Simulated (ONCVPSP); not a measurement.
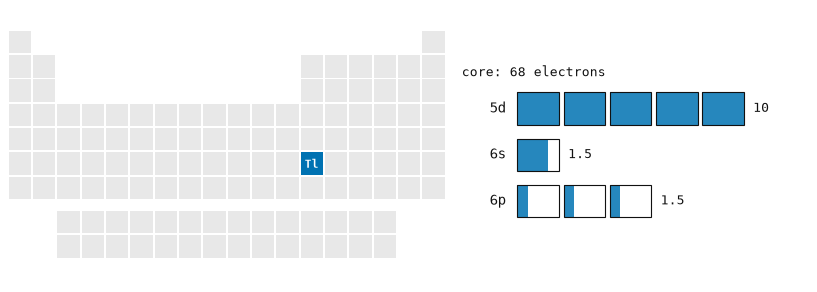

Figure 1. Left, the place of thallium in the periodic table; right, the valence shells of the reference configuration: a box for each of the 2l + 1 orbitals, shaded by the share of the shell that is filled, with the electron count at the right.

**Tl: pseudopotential generation (part 1 of 2)**

Thallium (Tl, Z = 81), core [Xe] 4f14, reference valence 5d10 6s1.5 6p1.5, valence charge 13. Computed at this level: ONCV potential, LDA (Perdew-Zunger), fully relativistic, made with ONCVPSP 4.0.1.

### Input file
```
# ATOM AND REFERENCE CONFIGURATION
# atsym  z   nc   nv     iexc    psfile
  Tl 81.00   12    3        3      upf
#
#   n    l    f
    1    0    2.00
    2    0    2.00
    2    1    6.00
    3    0    2.00
    3    1    6.00
    3    2   10.00
    4    0    2.00
    4    1    6.00
    4    2   10.00
    4    3   14.00
    5    0    2.00
    5    1    6.00
    5    2   10.00
    6    0    1.50
    6    1    1.50
#
# PSEUDOPOTENTIAL AND OPTIMIZATION
# lmax
    2
#
#   l,   rc,      ep,       ncon, nbas, qcut
    0    1.90    0.00    4    8    2.60
    1    2.50    0.00    5    9    3.00
    2    1.95    0.00    3    8    6.30
#
# LOCAL POTENTIAL
# lloc, lpopt,  rc(5),   dvloc0
    4    5    1.80    4.00
#
# VANDERBILT-KLEINMAN-BYLANDER PROJECTORs
# l, nproj, debl
    0    2    0.60
    1    1    3.20
    2    1    0.50
#
# MODEL CORE CHARGE
# icmod, fcfact, rcfact
    3    2.50    1.60
#
# LOG DERIVATIVE ANALYSIS
# epsh1, epsh2, depsh
   -2.00    5.00    0.02
#
# OUTPUT GRID
# rlmax, drl
    6.00    0.01
#
# TEST CONFIGURATIONS
# ncnf
    4
# nvcnf
#   n    l    f
    3
    5    2   10.00
    6    0    2.00
    6    1    1.00
#
    3
    5    2   10.00
    6    0    2.00
    6    1    0.00
#
    3
    5    2   10.00
    6    0    1.00
    6    1    0.00
#
    3
    5    2   10.00
    6    0    0.00
    6    1    3.00
#
```

Run as:
```bash
oncvpspr.x < Tl.dat > Tl.out
```

### Log (extracts)
```
ONCVPSP  (Optimized Norm-Conservinng Vanderbilt PSeudopotential)
relativistic version 4.0.1

#   n    l    f        energy (Ha)
    1    0    2.00    -3.1392704D+03
    2    0    2.00    -5.5854506D+02
    2    1    6.00    -4.6039367D+02    -5.3623753D+02
    3    0    2.00    -1.3331637D+02
    3    1    6.00    -1.0639227D+02    -1.2325030D+02
    3    2   10.00    -8.6151126D+01    -8.9753410D+01
    4    0    2.00    -2.9752651D+01
    4    1    6.00    -2.1311734D+01    -2.5419773D+01
    4    2   10.00    -1.3467786D+01    -1.4234111D+01
    4    3   14.00    -4.1509492D+00    -4.3201142D+00
    5    0    2.00    -4.8463984D+00
    5    1    6.00    -2.6349694D+00    -3.3865614D+00
    5    2   10.00    -5.7417285D-01    -6.5588823D-01
    6    0    1.50    -3.8392891D-01
    6    1    1.50    -9.9127956D-02    -1.4199356D-01

Reference configufation results
  iterations    24
  all-electron total energy (Ha)   -2.02776987D+04

Begin loop to  construct optimized pseudo wave functions
and semi-local pseudopoentials for all angular momenta

   Wellstate for l =  0  n =  7 kap= -1
     eigenvalue =   0.2161
     asymptotic potential =   0.7161
     half-point radius =  6.4332

Calculating optimized projector #   1

 for l=   0

    Fraction of norm inside rc  0.275599
    Optimizing pswf for qcut=   2.59 a_B^-1,  ecut=   3.36 Ha
    Residual kinetic energy error=  1.66D-02 Ha

    Energy error per electron        Cutoff
         Ha          eV             Ha
         0.01000     0.27211        3.92
         0.00100     0.02721       18.78
         0.00010     0.00272       40.99
         0.00001     0.00027       47.76

Calculating optimized projector #   2

 for l=   0

    Fraction of norm inside rc  0.096417
    Optimizing pswf for qcut=   2.59 a_B^-1,  ecut=   3.36 Ha
    Residual kinetic energy error=  1.22D-02 Ha

    Energy error per electron        Cutoff
         Ha          eV             Ha
         0.01000     0.27211        3.59
         0.00100     0.02721       20.35
         0.00010     0.00272       60.19
         0.00001     0.00027       69.21

Calculating optimized projector #   1

 for l=   1

    Fraction of norm inside rc  0.192353
    Optimizing pswf for qcut=   3.00 a_B^-1,  ecut=   4.51 Ha
    Residual kinetic energy error=  3.65D-04 Ha

    Energy error per electron        Cutoff
         Ha          eV             Ha
         0.01000     0.27211        0.94
         0.00100     0.02721        3.70
         0.00010     0.00272        7.61
         0.00001     0.00027       21.66

Calculating optimized projector #   1

 for l=   1

    Fraction of norm inside rc  0.310398
    Optimizing pswf for qcut=   3.00 a_B^-1,  ecut=   4.51 Ha
    Residual kinetic energy error=  1.73D-03 Ha

    Energy error per electron        Cutoff
         Ha          eV             Ha
         0.01000     0.27211        1.49
         0.00100     0.02721        5.51
         0.00010     0.00272       31.40
         0.00001     0.00027       39.89

Calculating optimized projector #   1

 for l=   2

    Fraction of norm inside rc  0.843354
    Optimizing pswf for qcut=   6.31 a_B^-1,  ecut=  19.91 Ha
    Residual kinetic energy error=  9.21D-05 Ha

    Energy error per electron        Cutoff
         Ha          eV             Ha
         0.01000     0.27211       14.24
         0.00100     0.02721       17.14
         0.00010     0.00272       20.43
         0.00001     0.00027       69.01

Calculating optimized projector #   1

 for l=   2

    Fraction of norm inside rc  0.868810
    Optimizing pswf for qcut=   6.31 a_B^-1,  ecut=  19.91 Ha
    Residual kinetic energy error=  1.22D-04 Ha

    Energy error per electron        Cutoff
         Ha          eV             Ha
         0.01000     0.27211       14.61
         0.00100     0.02721       17.44
         0.00010     0.00272       20.91
         0.00001     0.00027       73.25

Construct Vanderbilt / Kleinmman-Bylander projectors

B matrix Hermiticity error, ll=  0  kap= -1
   1   2    3.4249D-05

  Orthonormal projector coefficients  2.3626E+01  1.7117E+00

 Orthonormal scalar projector coefficients, l =  1
  1.1727E+00  2.9157E-02

 Orthonormal spin-orbit projector coefficients, l =  1
 -2.8691E-01  2.3836E-01

 Orthonormal scalar projector coefficients, l =  2
 -3.8730E+00 -1.3622E-04

 Orthonormal spin-orbit projector coefficients, l =  2
  9.0231E-02 -3.8980E-03

Model core correction analysis
  based on d2Exc/dn_idn_j

d2excae - all-electron derivatives

   -1.446334D-02   -7.109598D-03   -3.064040D-03
   -7.109397D-03   -1.645051D-02   -1.259683D-02
   -3.063909D-03   -1.259603D-02   -1.686737D-02

d2excps - pseudofunction derivatives with no core correction

   -2.814070D-02   -1.133629D-02   -4.582546D-03
   -1.133617D-02   -2.198249D-02   -1.672292D-02
   -4.582848D-03   -1.672058D-02   -2.262982D-02

rms 2nd derivative error    6.011646E-03

rmatch, rhocmatch    1.1056    7.6750

Teter function model core charge with specified parameters

d2excps - pseudofunction derivatives with core correction

   -1.986437D-02   -9.505090D-03   -4.077535D-03
   -9.504586D-03   -2.075247D-02   -1.630055D-02
   -4.077169D-03   -1.629786D-02   -2.247097D-02

rms 2nd derivative error    3.651919E-03

Pseudoatom total energy  -50.213216

Diagnostic tests using Vanderbilt-Kleinman-Bylander pseudopotentials
  relativistic with J = L +/- 1/2 projectors

   l  kap   rcore       rmatch      e in        delta e    norm test   slope test

   0  -1   1.9055408   1.9633971  -0.3839289  -0.0000010   1.0000437   1.0000155
   0  -1   1.9055408   1.9633971   0.2160711   0.0000043   1.0001857   1.0001857

   1  -2   2.5091427   2.5853257  -0.0991280  -0.0000002   1.0000010   0.9999934
   1   1   2.5091427   2.5853257  -0.1419936   0.0000010   1.0000021   0.9999518

   2  -3   1.9516870   2.0109444  -0.5741729  -0.0000468   0.9999755   0.9999472
   2   2   1.9516870   2.0109444  -0.6558882  -0.0000481   0.9999736   0.9999299

Diagnostic tests using Vanderbilt-Kleinman-Bylander pseudopotentials
  relativistic with scalar and spin-orbit non-local projectors

   l  kap   rcore       rmatch      e in        delta e    norm test   slope test

   0  -1   1.9055408   1.9633971  -0.3839289  -0.0000010   1.0000437   1.0000155
   0  -1   1.9055408   1.9633971   0.2160711   0.0000043   1.0001857   1.0001857

   1  -2   2.5091427   2.5853257  -0.0991280  -0.0000002   1.0000010   0.9999934
   1   1   2.5091427   2.5853257  -0.1419936   0.0000010   1.0000021   0.9999518

   2  -3   1.9516870   2.0109444  -0.5741729  -0.0000163   0.9999774   0.9999817
   2   2   1.9516870   2.0109444  -0.6558882  -0.0000187   0.9999769   0.9999601

Ghost test for J = L + 1/2

 Testing for bound ghosts
   n   l    E NL Schr. Eq   E Basis Diag.   E Cutoff

   1   0       -0.383930       -0.378498     71.64

   2   1       -0.099128       -0.088771     47.80

   3   2       -0.574220       -0.574067     68.08

 Testing for highly-localized positive-energy ghosts
       l    <radius>/rc     E Basis Diag.   E Cutoff

       0        0.637156        2.333612     71.64  WARNING - GHOST(+)

       0        0.459999       74.903163     71.64  WARNING - GHOST(+)

Ghost test for J = L - 1/2

 Testing for bound ghosts
   n   l    E NL Schr. Eq   E Basis Diag.   E Cutoff

   1   0       -0.383930       -0.378498     71.64

   2   1       -0.141993       -0.137169     47.80

   3   2       -0.655936       -0.655819     68.08

 Testing for highly-localized positive-energy ghosts
       l    <radius>/rc     E Basis Diag.   E Cutoff

       0        0.637156        2.333612     71.64  WARNING - GHOST(+)

       0        0.459999       74.903163     71.64  WARNING - GHOST(+)

Test configuration 0

   n   l kap    f        eae           eps        diff
   1   0  -1  2.0000-3139.27041971
   2   0  -1  2.0000 -558.54506479
   2   1  -2  4.0000 -460.39366947
   2   1   1  2.0000 -536.23753440
   3   0  -1  2.0000 -133.31636831
   3   1  -2  4.0000 -106.39226671
   3   1   1  2.0000 -123.25030170
   3   2  -3  6.0000  -86.15112600
   3   2   2  4.0000  -89.75340958
   4   0  -1  2.0000  -29.75265108
   4   1  -2  4.0000  -21.31173441
   4   1   1  2.0000  -25.41977332
   4   2  -3  6.0000  -13.46778618
   4   2   2  4.0000  -14.23411088
   4   3  -4  8.0000   -4.15094917
   4   3   3  6.0000   -4.32011421
   5   0  -1  2.0000   -4.84639841
   5   1  -2  4.0000   -2.63496943
   5   1   1  2.0000   -3.38656144
   5   2  -3  6.0000   -0.57417285   -0.57421970   -4.68E-05
   5   2   2  4.0000   -0.65588823   -0.65593637   -4.81E-05
   6   0  -1  1.5000   -0.38392891   -0.38392990   -9.91E-07
   6   1  -2  1.0000   -0.09912796   -0.09912818   -2.29E-07
   6   1   1  0.5000   -0.14199356   -0.14199254    1.01E-06

    Total energies and differences
      AE_ref= -2.02776987E+04  AE_tst= -2.02776987E+04  dif=  0.00E+00
      PS_ref= -5.02132161E+01  PS_tst= -5.02132161E+01  dif=  5.67E-12
      PSP excitation error= -5.67E-12

Test configuration 1

   n   l kap    f        eae           eps        diff
   1   0  -1  2.0000-3139.23406376
   2   0  -1  2.0000 -558.50956279
   2   1  -2  4.0000 -460.35820264
   2   1   1  2.0000 -536.20201660
   3   0  -1  2.0000 -133.28066324
   3   1  -2  4.0000 -106.35656463
   3   1   1  2.0000 -123.21461316
   3   2  -3  6.0000  -86.11549094
   3   2   2  4.0000  -89.71778438
   4   0  -1  2.0000  -29.71684018
   4   1  -2  4.0000  -21.27593141
   4   1   1  2.0000  -25.38396923
   4   2  -3  6.0000  -13.43200844
   4   2   2  4.0000  -14.19833136
   4   3  -4  8.0000   -4.11517128
   4   3   3  6.0000   -4.28433585
   5   0  -1  2.0000   -4.81061697
   5   1  -2  4.0000   -2.59924667
   5   1   1  2.0000   -3.35078110
   5   2  -3  6.0000   -0.54055314   -0.54025368    2.99E-04
   5   2   2  4.0000   -0.62185894   -0.62153895    3.20E-04
   6   0  -1  2.0000   -0.36035415   -0.36027186    8.23E-05
   6   1  -2  0.6667   -0.08479267   -0.08483782   -4.52E-05
   6   1   1  0.3333   -0.12459283   -0.12459798   -5.15E-06

    Total energies and differences
      AE_ref= -2.02776987E+04  AE_tst= -2.02778319E+04  dif= -1.33E-01
      PS_ref= -5.02132161E+01  PS_tst= -5.03464083E+01  dif= -1.33E-01
      PSP excitation error= -2.82E-05

Test configuration 2

   n   l kap    f        eae           eps        diff
   1   0  -1  2.0000-3139.50787528
   2   0  -1  2.0000 -558.78224531
   2   1  -2  4.0000 -460.63094736
   2   1   1  2.0000 -536.47489305
   3   0  -1  2.0000 -133.55324665
   3   1  -2  4.0000 -106.62915696
   3   1   1  2.0000 -123.48721541
   3   2  -3  6.0000  -86.38801375
   3   2   2  4.0000  -89.99030685
   4   0  -1  2.0000  -29.98942305
   4   1  -2  4.0000  -21.54851550
   4   1   1  2.0000  -25.65655441
   4   2  -3  6.0000  -13.70457078
   4   2   2  4.0000  -14.47089494
   4   3  -4  8.0000   -4.38773297
   4   3   3  6.0000   -4.55689700
   5   0  -1  2.0000   -5.08333400
   5   1  -2  4.0000   -2.87232233
   5   1   1  2.0000   -3.62365005
   5   2  -3  6.0000   -0.81222797   -0.81104836    1.18E-03
   5   2   2  4.0000   -0.89398098   -0.89270570    1.28E-03
   6   0  -1  2.0000   -0.61337452   -0.61336241    1.21E-05
   6   1  -2  0.0000   -0.29628967   -0.29628967    0.00E+00
   6   1   1  0.0000   -0.35226286   -0.35226286    0.00E+00

    Total energies and differences
      AE_ref= -2.02776987E+04  AE_tst= -2.02776291E+04  dif=  6.95E-02
      PS_ref= -5.02132161E+01  PS_tst= -5.01436017E+01  dif=  6.96E-02
      PSP excitation error= -9.20E-05

Test configuration 3

   n   l kap    f        eae           eps        diff
   1   0  -1  2.0000-3139.90358450
   2   0  -1  2.0000 -559.17393607
   2   1  -2  4.0000 -461.02265071
   2   1   1  2.0000 -536.86694913
   3   0  -1  2.0000 -133.94503970
   3   1  -2  4.0000 -107.02094812
   3   1   1  2.0000 -123.87901323
   3   2  -3  6.0000  -86.77956442
   3   2   2  4.0000  -90.38184160
   4   0  -1  2.0000  -30.38126939
   4   1  -2  4.0000  -21.94030744
   4   1   1  2.0000  -26.04838565
   4   2  -3  6.0000  -14.09624340
   4   2   2  4.0000  -14.86258671
   4   3  -4  8.0000   -4.77933817
   4   3   3  6.0000   -4.94851190
   5   0  -1  2.0000   -5.47433969
   5   1  -2  4.0000   -3.26305229
   5   1   1  2.0000   -4.01462352
   5   2  -3  6.0000   -1.19467515   -1.19369450    9.81E-04
   5   2   2  4.0000   -1.27808484   -1.27695233    1.13E-03
   6   0  -1  1.0000   -0.94867975   -0.94943335   -7.54E-04
   6   1  -2  0.0000   -0.58025795   -0.58025795    0.00E+00
   6   1   1  0.0000   -0.65529332   -0.65529332    0.00E+00

    Total energies and differences
      AE_ref= -2.02776987E+04  AE_tst= -2.02768500E+04  dif=  8.49E-01
      PS_ref= -5.02132161E+01  PS_tst= -4.93641351E+01  dif=  8.49E-01
      PSP excitation error= -4.12E-04

Test configuration 4

   n   l kap    f        eae           eps        diff
   1   0  -1  2.0000-3139.36912259
   2   0  -1  2.0000 -558.64126053
   2   1  -2  4.0000 -460.48973471
   2   1   1  2.0000 -536.33373429
   3   0  -1  2.0000 -133.41321249
   3   1  -2  4.0000 -106.48909761
   3   1   1  2.0000 -123.34708964
   3   2  -3  6.0000  -86.24776231
   3   2   2  4.0000  -89.85001530
   4   0  -1  2.0000  -29.84981112
   4   1  -2  4.0000  -21.40886378
   4   1   1  2.0000  -25.51691048
   4   2  -3  6.0000  -13.56483606
   4   2   2  4.0000  -14.33116794
   4   3  -4  8.0000   -4.24798912
   4   3   3  6.0000   -4.41715723
   5   0  -1  2.0000   -4.94327175
   5   1  -2  4.0000   -2.73145229
   5   1   1  2.0000   -3.48334860
   5   2  -3  6.0000   -0.66415068   -0.66508893   -9.38E-04
   5   2   2  4.0000   -0.74706760   -0.74807585   -1.01E-03
   6   0  -1  0.0000   -0.44497265   -0.44497265    0.00E+00
   6   1  -2  2.0000   -0.13545093   -0.13524675    2.04E-04
   6   1   1  1.0000   -0.18670348   -0.18660707    9.64E-05

    Total energies and differences
      AE_ref= -2.02776987E+04  AE_tst= -2.02772760E+04  dif=  4.23E-01
      PS_ref= -5.02132161E+01  PS_tst= -4.97903396E+01  dif=  4.23E-01
      PSP excitation error= -2.06E-04
```

(Continued in part 2.) Outcome of the run: generated, with a spurious state above the valence levels.

The ONCVPSP run behind this needed 4.1 s of wall time on one thread (processor not recorded).
